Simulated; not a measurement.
# The antimonene monolayer under a gate

Wanted: Fermi level and gate voltage of the antimonene monolayer as it is charged.

Main program and level: unnamed code; plane-wave DFT, PBE-D3(BJ), built-in PAW.

### Step 1. Starting point

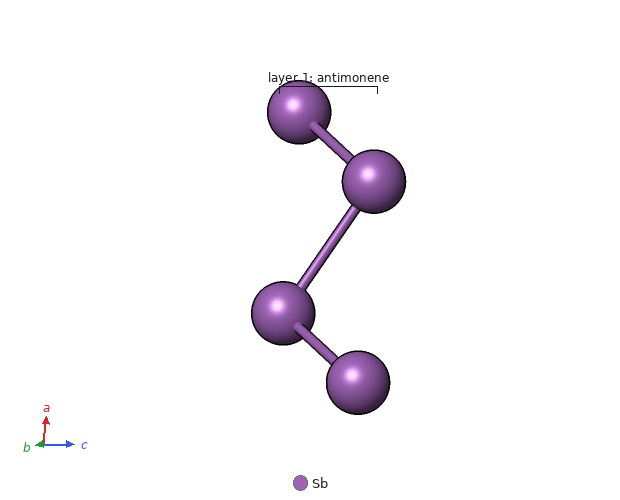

The starting structure, seen from the side, with the c axis across the page (antimony purple). 2×1×1 cells are drawn.

The cell holds 2 atoms: 2 Sb. Cell: a = 4.120 Å, b = 4.120 Å, c = 34.250 Å, α = 90.0°, β = 90.0°, γ = 120.0°. Vacuum lies along c.

### Step 2. Relaxation

The starting cell is a guess, so the in-plane lattice and the atoms are relaxed first, with the slab cut off from its images along the normal.

Input file input.yaml:

```yaml
crystal:
  lattice:
    - [4.12, 0.0, 0.0]
    - [-2.06, 3.5680246636, 0.0]
    - [0.0, 0.0, 34.249999999]
  atoms:
    - { symbol: Sb, position: [0.6666666667, 0.3333333333, 0.4759124088] }
    - { symbol: Sb, position: [0.3333333333, 0.6666666667, 0.5240875912] }
  periodic: [true, true, false]
kpoints:
  mp_grid: { grid: [12, 12, 1] }
hamiltonian:
  xc: pbe
  dispersion: d3bj
scf:
  occupations: { method: fermi_dirac, width: 0.05 }
  convergence: { dr2_threshold: 1.0e-09 }
relax:
  f_tol: 0.004
  max_steps: 90
  cell: {}
output:
  write_potential: true
  write_density: true
  volumetric_format: npy
```

Started as:

```sh
$ dft run input.yaml --threads 4 --pin off --max-ram 16384MiB --backend cpu --events-out ev --progress --plain --runs-dir out
```

Numbers of over 12 decimals in the logs are rounded to 6 here.

What it wrote:

```text
Warning: relax.cell: scf.convergence.dr2_threshold = 1e-9 eV is looser than the 1.47359501995e-10 eV advised for a relaxation that steers and ends on the stress (1e-10 eV for each atom of the cell: 2, times the square of relax.cell.stress_2d_tol = 0.05 N/m over 11.6 Å (the atoms' height at the walk's start and 5 Å past either face), 4.292e-2 GPa, over a crystal's default 0.05). What an SCF threshold leaves in a stress goes as its square root, and in the free energy as the threshold itself, and one threshold admits the most on a small cell: [figures from the program's tests cut] Set scf.convergence.dr2_threshold to 1.47359501995e-10 eV or tighter. [rest of the remark cut]
Engine: dft, x86_64-unknown-linux-gnu
Pseudopotentials: kind: paw
Pseudopotential: Sb, paw, valence charge 15, recommended cutoff 420 eV (normal), Sb.paw
Functional definition: PBE
  parameter kappa = 0.804
  parameter beta = 0.066725
  exchange = pbe_x(kappa = kappa, mu = beta*pi^2/3)
  correlation = pbe_c(beta = beta)
Crystal: 2 atoms, lattice volume = 503.484 Å³
Basis set: ecut = 420 eV, 9751 PW (Γ), exchange–correlation on 60×60×480 points (8 copies of the dense FFT grid, shifted against one another)
Bands: 19, of which v1, the nominal top of the filled ones, is band 15 counted from 1 (14 counted from 0)
Symmetry: 12 space group operations
Space group: P-3m1 (ITA 164), of the structure as read, at distance tolerance 8.0e-5 Å
k-points: 19 of 144
Non-local potential: Sb, projectors of the file, l = 0: 2, l = 1: 2, l = 2: 2, l = 3: 2
PAW form: soft (Blöchl's): semilocal exchange-correlation on the pseudo side does not see the compensation charge
PAW one-centre angular grid: Sb, 590 points (default); XC on 64 Gauss nodes
Initial density: superposition of atomic densities (neutral atoms: chi_scale 0, normalization atom), corrected by the library's trained network
Initial wavefunctions: pseudopotential atomic-orbital guess
Functional: x = pbe(κ = 0.804, μ = 0.219515), c = pbe(β = 0.066725)
SCF iter   1: F=—  HF=-12969.282667 eV  |F-HF|=—  |Δ(HF+E_count)|=         —  Δρ=6.14e-4  dr2=3.29e-3  ethr=1.77e-3  ⟨swp⟩=12.5  Hψ=2884  notcnv=0
preconditioner: auto → Resta (q_TF=auto, 1.705 Å⁻¹)  ε∞=1.4  [insulator: Δε(μ)=1.279 eV  Ē_g=7.827 eV  σ=0.050 eV  W_gap=1.00  n_scr=18 (ndim 8)  ℏωp=5.2 eV  f_vac=0.818  D(μ)=0.00/eV (n_scr^D=0)  ε∞_Penn≈1.4  vacuum switching on, ρ_ref=4.4e-3 e/Å³]
SCF iter   2: F=—  HF=-12969.281671 eV  |F-HF|=—  |Δ(HF+E_count)|=   9.96e-4  Δρ=3.62e-4  dr2=9.95e-4  ethr=1.10e-5  ⟨swp⟩=3.2  Hψ=985  notcnv=0
SCF iter   3: F=—  HF=-12969.282326 eV  |F-HF|=—  |Δ(HF+E_count)|=   6.55e-4  Δρ=1.29e-4  dr2=7.33e-5  ethr=3.32e-6  ⟨swp⟩=2.9  Hψ=773  notcnv=0
SCF iter   4: F=—  HF=-12969.282428 eV  |F-HF|=—  |Δ(HF+E_count)|=   1.02e-4  Δρ=3.73e-5  dr2=6.35e-6  ethr=2.44e-7  ⟨swp⟩=3.0  Hψ=759  notcnv=0
SCF iter   5: F=—  HF=-12969.282437 eV  |F-HF|=—  |Δ(HF+E_count)|=   9.22e-6  Δρ=1.06e-5  dr2=7.05e-7  ethr=2.12e-8  ⟨swp⟩=2.9  Hψ=725  notcnv=0
SCF iter   6: F=—  HF=-12969.282453 eV  |F-HF|=—  |Δ(HF+E_count)|=   1.64e-5  Δρ=2.44e-6  dr2=3.29e-8  ethr=2.35e-9  ⟨swp⟩=3.0  Hψ=731  notcnv=0
SCF iter   7: F=—  HF=-12969.282453 eV  |F-HF|=—  |Δ(HF+E_count)|=   2.87e-8  Δρ=3.63e-7  dr2=1.20e-9  ethr=1.10e-10  ⟨swp⟩=3.0  Hψ=763  notcnv=0
SCF iter   8: F=-12969.282453 eV  HF=-12969.282453 eV  |F-HF|=3.18e-10  |Δ(HF+E_count)|=   1.75e-9  Δρ=7.54e-8  dr2=3.91e-11  ethr=3.33e-12  ⟨swp⟩=11.0  Hψ=2287  notcnv=0
SCF 1 converged in 8 iterations: F = -12969.282453 eV  dr2 = 3.91e-11
  greatest PAW one-centre occupation: 0.996 electrons in one spin orbital (limit 2), on the Sb atom at site 1 (counted from 0), in its partial waves of l = 2
relax step   1: F+E_penalty+E_count = -12969.28245339 eV  Δ(F+E_penalty+E_count) = +0.000e0 eV  max|allowed force component| = 1.606e-1 eV/Å  Δτ_max = 0.0000 Å  P = -0.632 N/m  Ω = 503.484 Å³  fix = [c, alpha, beta]  reactions: c -0.000 N/m  (8 SCF iters, accepted)
Crystal: 2 atoms, lattice volume = 497.962 Å³
Basis set: ecut = 420 eV, 9655 PW (Γ), exchange–correlation on 60×60×480 points (8 copies of the dense FFT grid, shifted against one another)
Initial density: handed on by an earlier stage of this run
Initial wavefunctions: those handed on with the density
iter 1 solved again at ethr=6.00e-6 eV; its pass at ethr=3.10e-3 eV (dr2=1.80e-3 eV) is discarded
SCF iter   1: F=—  HF=-12969.284028 eV  |F-HF|=—  |Δ(HF+E_count)|=         —  Δρ=4.42e-4  dr2=1.57e-3  ethr=6.00e-6  ⟨swp⟩=2.6  Hψ=2652  notcnv=0
preconditioner: auto → Resta (q_TF=auto, 1.708 Å⁻¹)  ε∞=1.4  [insulator: Δε(μ)=1.345 eV  Ē_g=7.950 eV  σ=0.050 eV  W_gap=1.00  n_scr=18 (ndim 8)  ℏωp=5.3 eV  f_vac=0.818  D(μ)=0.00/eV (n_scr^D=0)  ε∞_Penn≈1.4  vacuum switching on, ρ_ref=4.6e-3 e/Å³]
SCF iter   2: F=—  HF=-12969.283579 eV  |F-HF|=—  |Δ(HF+E_count)|=   4.49e-4  Δρ=2.32e-4  dr2=1.92e-4  ethr=5.23e-6  ⟨swp⟩=3.2  Hψ=703  notcnv=0
SCF iter   3: F=—  HF=-12969.283550 eV  |F-HF|=—  |Δ(HF+E_count)|=   2.88e-5  Δρ=5.58e-5  dr2=1.60e-5  ethr=6.40e-7  ⟨swp⟩=2.9  Hψ=695  notcnv=0
SCF iter   4: F=—  HF=-12969.283554 eV  |F-HF|=—  |Δ(HF+E_count)|=   3.54e-6  Δρ=1.16e-5  dr2=5.75e-7  ethr=5.34e-8  ⟨swp⟩=3.8  Hψ=739  notcnv=0
SCF iter   5: F=—  HF=-12969.283571 eV  |F-HF|=—  |Δ(HF+E_count)|=   1.69e-5  Δρ=2.13e-6  dr2=2.16e-8  ethr=1.92e-9  ⟨swp⟩=3.6  Hψ=752  notcnv=0
SCF iter   6: F=—  HF=-12969.283571 eV  |F-HF|=—  |Δ(HF+E_count)|=   1.64e-8  Δρ=5.67e-7  dr2=1.03e-9  ethr=7.21e-11  ⟨swp⟩=2.9  Hψ=722  notcnv=0
SCF iter   7: F=-12969.283571 eV  HF=-12969.283571 eV  |F-HF|=7.28e-12  |Δ(HF+E_count)|=   1.78e-9  Δρ=8.18e-8  dr2=2.60e-11  ethr=3.33e-12  ⟨swp⟩=11.4  Hψ=2392  notcnv=0
SCF 2 converged in 7 iterations: F = -12969.283571 eV  dr2 = 2.60e-11
relax step   2: F+E_penalty+E_count = -12969.28357067 eV  Δ(F+E_penalty+E_count) = -1.117e-3 eV  max|allowed force component| = 2.883e-1 eV/Å  Δτ_max = 0.0208 Å  P = -0.054 N/m  Ω = 497.962 Å³  energy of the carried Pulay correction = +1.332e-4 eV  fix = [c, alpha, beta]  reactions: c -0.000 N/m  (7 SCF iters, accepted)
Crystal: 2 atoms, lattice volume = 494.703 Å³
iter 1 solved again at ethr=3.72e-6 eV; its pass at ethr=3.10e-3 eV (dr2=1.12e-3 eV) is discarded
SCF iter   1: F=—  HF=-12969.289924 eV  |F-HF|=—  |Δ(HF+E_count)|=         —  Δρ=3.46e-4  dr2=1.24e-3  ethr=3.72e-6  ⟨swp⟩=3.0  Hψ=2542  notcnv=0
preconditioner: auto → Resta (q_TF=auto, 1.710 Å⁻¹)  ε∞=1.4  [insulator: Δε(μ)=1.240 eV  Ē_g=7.919 eV  σ=0.050 eV  W_gap=1.00  n_scr=18 (ndim 8)  ℏωp=5.3 eV  f_vac=0.816  D(μ)=0.00/eV (n_scr^D=0)  ε∞_Penn≈1.4  vacuum switching on, ρ_ref=4.5e-3 e/Å³]
SCF iter   2: F=—  HF=-12969.289519 eV  |F-HF|=—  |Δ(HF+E_count)|=   4.05e-4  Δρ=1.84e-4  dr2=9.38e-5  ethr=3.72e-6  ⟨swp⟩=3.9  Hψ=755  notcnv=0
SCF iter   3: F=—  HF=-12969.289498 eV  |F-HF|=—  |Δ(HF+E_count)|=   2.02e-5  Δρ=6.28e-5  dr2=1.21e-5  ethr=3.13e-7  ⟨swp⟩=2.9  Hψ=675  notcnv=0
SCF iter   4: F=—  HF=-12969.289498 eV  |F-HF|=—  |Δ(HF+E_count)|=   3.26e-7  Δρ=8.88e-6  dr2=3.20e-7  ethr=4.04e-8  ⟨swp⟩=2.1  Hψ=465  notcnv=0
SCF iter   5: F=—  HF=-12969.289516 eV  |F-HF|=—  |Δ(HF+E_count)|=   1.77e-5  Δρ=9.60e-7  dr2=1.26e-8  ethr=1.07e-9  ⟨swp⟩=3.1  Hψ=744  notcnv=0
SCF iter   6: F=-12969.289516 eV  HF=-12969.289516 eV  |F-HF|=2.82e-10  |Δ(HF+E_count)|=   1.47e-9  Δρ=3.99e-7  dr2=4.24e-10  ethr=3.33e-12  ⟨swp⟩=12.3  Hψ=2617  notcnv=0
SCF 3 converged in 6 iterations: F = -12969.289516 eV  dr2 = 4.24e-10
relax step   3: F+E_penalty+E_count = -12969.28951572 eV  Δ(F+E_penalty+E_count) = -5.945e-3 eV  max|allowed force component| = 2.878e-2 eV/Å  Δτ_max = 0.0166 Å  P = -0.144 N/m  Ω = 494.703 Å³  energy of the carried Pulay correction = +2.125e-4 eV  fix = [c, alpha, beta]  reactions: c -0.000 N/m  (6 SCF iters, accepted)
[...]
relax step   4: F+E_penalty+E_count = -12969.29024641 eV  Δ(F+E_penalty+E_count) = -7.307e-4 eV  max|allowed force component| = 8.753e-3 eV/Å  Δτ_max = 0.0045 Å  P = -0.042 N/m  Ω = 491.425 Å³  energy of the carried Pulay correction = +2.928e-4 eV  fix = [c, alpha, beta]  reactions: c -0.000 N/m  (6 SCF iters, accepted)
[...]
relax step   5: F+E_penalty+E_count = -12969.29029678 eV  Δ(F+E_penalty+E_count) = -5.036e-5 eV  max|allowed force component| = 7.892e-4 eV/Å  Δτ_max = 0.0002 Å  P = -0.003 N/m  Ω = 490.643 Å³  energy of the carried Pulay correction = +3.120e-4 eV  fix = [c, alpha, beta]  reactions: c -0.000 N/m  (4 SCF iters, accepted)
Initial wavefunctions: pseudopotential atomic-orbital guess (no wavefunctions were taken with the density)
iter 1 solved again at ethr=1.42e-6 eV; its pass at ethr=3.10e-3 eV (dr2=4.25e-4 eV) is discarded
SCF iter   1: F=—  HF=-12969.289948 eV  |F-HF|=—  |Δ(HF+E_count)|=         —  Δρ=8.77e-6  dr2=4.70e-8  ethr=1.42e-6  ⟨swp⟩=4.6  Hψ=4144  notcnv=0
eigensolver tolerance schedule: the retry pair's looser diagonalisation over-reported the residual by 9039.00 of it (diagonalisation noise at an unbounded share of the residual, at the tolerance the schedule requests for it); recorded, not acted on — ethr = c·dr2/N_el stays at c = 1.0e-1
preconditioner: auto → Resta (q_TF=auto, 1.712 Å⁻¹)  ε∞=1.4  [insulator: Δε(μ)=1.175 eV  Ē_g=7.924 eV  σ=0.050 eV  W_gap=1.00  n_scr=18 (ndim 8)  ℏωp=5.3 eV  f_vac=0.816  D(μ)=0.00/eV (n_scr^D=0)  ε∞_Penn≈1.4  vacuum switching on, ρ_ref=4.6e-3 e/Å³]
SCF iter   2: F=—  HF=-12969.289967 eV  |F-HF|=—  |Δ(HF+E_count)|=   1.83e-5  Δρ=4.64e-6  dr2=1.43e-8  ethr=1.57e-10  ⟨swp⟩=5.2  Hψ=1108  notcnv=0
SCF iter   3: F=—  HF=-12969.289967 eV  |F-HF|=—  |Δ(HF+E_count)|=   4.52e-8  Δρ=8.05e-7  dr2=2.50e-9  ethr=4.75e-11  ⟨swp⟩=2.6  Hψ=666  notcnv=0
SCF iter   4: F=-12969.289967 eV  HF=-12969.289967 eV  |F-HF|=8.73e-11  |Δ(HF+E_count)|=  9.42e-10  Δρ=2.47e-7  dr2=1.41e-10  ethr=3.33e-12  ⟨swp⟩=17.5  Hψ=3130  notcnv=0
SCF 6 converged in 4 iterations: F = -12969.289967 eV  dr2 = 1.41e-10
relax step   6: F+E_penalty+E_count = -12969.28996665 eV  Δ(F+E_penalty+E_count) = +3.301e-4 eV  max|allowed force component| = 7.154e-4 eV/Å  Δτ_max = 0.0000 Å  P = -0.002 N/m  Ω = 490.643 Å³  fix = [c, alpha, beta]  reactions: c -0.000 N/m  stress off target by 1.96e-3 N/m on what of the cell is left free  SCF on the basis re-selected at this cell (its energy is not comparable with the rows above)  (4 SCF iters)
basis re-selected at this cell: Δ(F+E_penalty+E_count) = +3.301e-4 eV, ΔP = +0.001 N/m vs the last step (what re-selecting the basis moved, of the pressure what is left beyond the Pulay correction that the steps carried, after the strain that the cell walked since its last selection, with what the two solves' SCF thresholds leave and, on support functions, any second-order correction that the steps lacked; it is no m [...]
SCF converged after 4 iterations
Free energy (F): -12969.289967 eV
Harris-Foulkes:  -12969.289967 eV  (|F-HF|=8.73e-11)
Internal energy: -12969.289966 eV  (E = F + TS)
E sigma→0 (E₀):  -12969.289966 eV
Entropy (-TS):   -0.000001 eV (-0.000 meV/atom)
Fermi energy:    -4.134718 eV
--- Per-component energies (eV) ---
  E_band       = -757.497780
  E_kinetic    = 412.964947
  E_local      = -45684.554891  (includes V_loc(G=0)·N_el)
  E_nonlocal   = 724.320866
  E_hartree    = 22484.778244
  E_xc         = -275.933369
  E_vxc        = -191.066719  (∫ρ·V_xc dr)
  E_paw        = -9150.587544  (= ΣΔE_a)
  E_vpaw       = -988.719344  (= ΣTr[D̂ρ^β])
  E_aug_tail   = -0.000003  (compensation charges beyond the density's cutoff)
  E_ewald      = 18520.195141
  E_disp       = -0.473357  (pairwise vdW)
  E_smearing   = -0.000001  (= −TS)
  E_closure    = 0.000000  (closes the sum)
  Σ components = -12969.289967   (vs F -12969.289967, Δ=0.00e0)
--- Forces (eV/Å), atoms counted from 1 ---
  atom   1  Sb    -0.00000000    -0.00000000     0.00071538
  atom   2  Sb     0.00000000     0.00000000    -0.00071538
  max |Σ_I F_I| component: 9.25e-18 eV/Å
--- 2D stress c σ (N/m, compression-positive) ---
       -0.001957      -0.000000      -0.000000
       -0.000000      -0.001957      -0.000000
       -0.000000      -0.000000      -0.000000
  P = ½ c Tr σ = -0.0020 N/m
--- Band table (eV; the first three rows and the last of 19) ---
  k-point 0: bands = [... 11 lower, -11.1811, -5.5094, -4.6929, -4.6929, -3.0280, -1.9088, -1.9088, -0.5437]
  k-point 1: bands = [... 11 lower, -11.1709, -5.4736, -5.4405, -4.8716, -2.5622, -1.9873, -1.7413, -0.4340]
  k-point 2: bands = [... 11 lower, -11.1739, -6.5631, -5.3956, -5.2661, -2.9512, -1.4250, -1.3765, -0.1789]
  k-point 18: bands = [... 11 lower, -13.2789, -8.3764, -6.6493, -6.6493, -3.3739, -1.2021, -1.2021, 1.8355]
  the weakly bound empty levels are not read free of the cell's end (no_gap_told)
--- Relaxed structure (5 steps of the walk, 5 accepted, 1 SCFs on fresh bases) ---
  F+E_penalty+E_count = -12969.28996665 eV   max|allowed force component| = 7.154e-4 eV/Å   (the final SCF, on the basis selected at the relaxed cell)
  cell:  # Å, volume = 490.6427 Å³
    - [4.067121, 0, 0]
    - [-2.033560, 3.522230, 0]
    - [0, 0, 34.249999999]
  atoms:
    - { symbol: Sb, position: [0.666667, 0.333333, 0.475898] }
    - { symbol: Sb, position: [0.333333, 0.666667, 0.524102] }
```

Elapsed: 13 s, on 4 threads of Intel Xeon Platinum 8375C at 2.90GHz (Ice Lake), shared host; peak memory 0.88 GiB.

Step by step:

```tsv
step	energy less that of the first step (eV)	largest force component (eV/Å)	volume (Å³)
1	0.0000	0.1606	503.48
2	-0.0011	0.2883	497.96
3	-0.0071	0.0288	494.70
4	-0.0078	0.0088	491.43
5	-0.0078	0.0008	490.64
6*	-0.0075	0.0007	490.64
```

Relaxation steps marked * repeat the geometry before them on a plane-wave basis chosen anew for their cell, so energy and pressure can jump there.

Forces are held to the 12 operations that the run works with; a distortion that breaks them can't arise in this run.

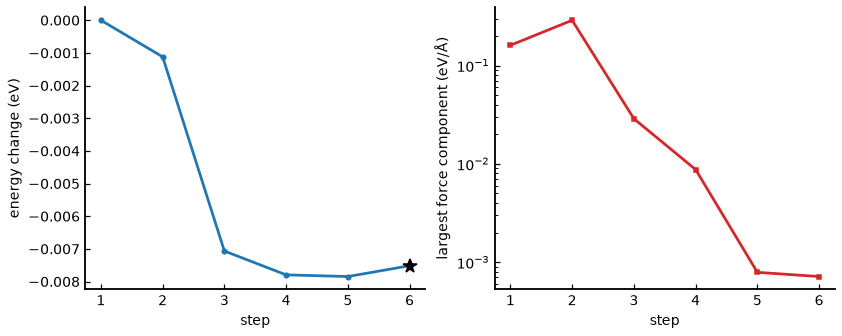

Energy and largest force along the relaxation. Stars mark steps on a basis chosen anew.

```tsv
cell as run	before	after	change
a (Å)	4.120	4.067	-1.3 %
b (Å)	4.120	4.067	-1.3 %
```

Final coordinates:

```
Sb
1.0
     4.06712    0.00000    0.00000
    -2.03356    3.52223    0.00000
     0.00000    0.00000   34.25000
Sb
2
Direct
  0.66667 0.33333 0.47590
  0.33333 0.66667 0.52410
```

The lattice constant a goes from 4.120 to 4.067 Å.

[end of part 1 of 3]

[Logs are printed without paths, hosts, clocks, repeated set-up lines and the standing remarks that a program may print on its own settings, such as how far it seeks lower states.]

[Hosts, paths, dates, database ids (printed as entryN), source tags and the programs' standing remarks are cut or masked in the printed files.]

[Maps of the electrostatic potential energy from the program leave out the sawtooth potential of an applied field or a dipole correction, so their vacuum need not be flat; planar profiles and work functions include it.]
